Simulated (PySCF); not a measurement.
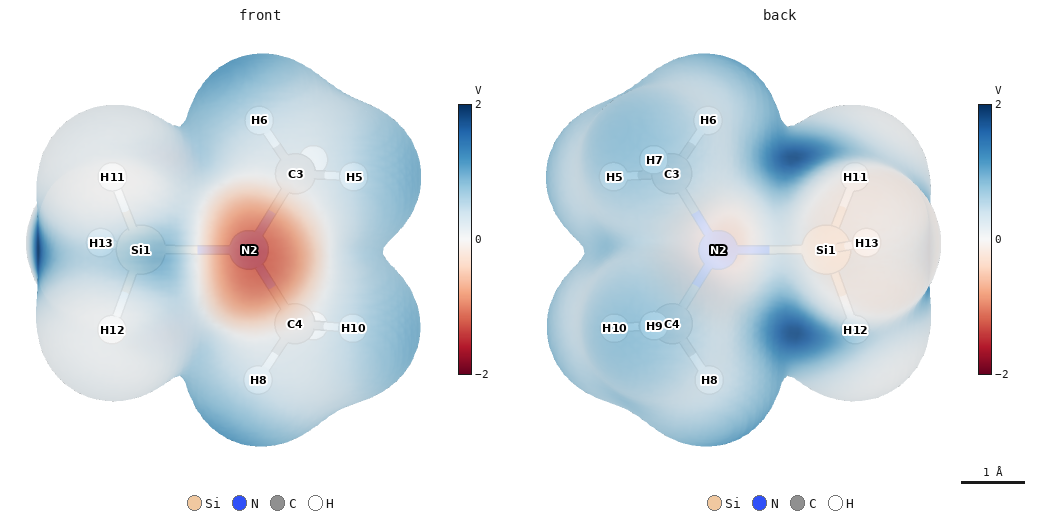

Figure. C₂H₉NSi (Si(NMe2)H3). The molecular electrostatic potential painted on the density surface at 0.004 e/bohr³, seen from the front and from behind; red is negative and blue positive.

Geometry: PBE0-D3(BJ)/def2-SVP.

Theory: PBE0/pcSseg-1, SCF density, gas phase, non-relativistic (PySCF).

Input

```
{"job": {"kind": "nmr", "xc": "PBE0", "basis": "pcSseg-1"}, "charge": 0, "multiplicity": 1}
Si    -0.028186    -0.052939    -1.641556
N      0.094137     0.157391     0.076755
C      1.081843    -0.556041     0.845626
C     -1.028591     0.627969     0.847243
H      1.441081     0.063213     1.688550
H      1.955846    -0.802208     0.223147
H      0.699804    -1.504495     1.277244
H     -1.700426     1.237640     0.223648
H     -1.632675    -0.192649     1.287123
H     -0.687725     1.265370     1.684362
H      1.357525    -0.107959    -2.198275
H     -0.781961     1.111885    -2.197077
H     -0.740032    -1.299285    -2.094579
```

Command:

```sh
OMP_NUM_THREADS=1 python probes_run.py task.json out
```

> Describe the electrostatic potential map.

The most negative region (about −1.2 V) lies over N2, the most positive (about +1.7 V) over Si1. N2 is a likely acceptor of a hydrogen bond.

The PBE0/pcSseg-1 NMR shielding run behind this (13 atoms in its input) took 11 s on one thread of Arm Neoverse V2, with a peak memory of 0.58 GiB. The host was shared with other jobs, which can slow a run.
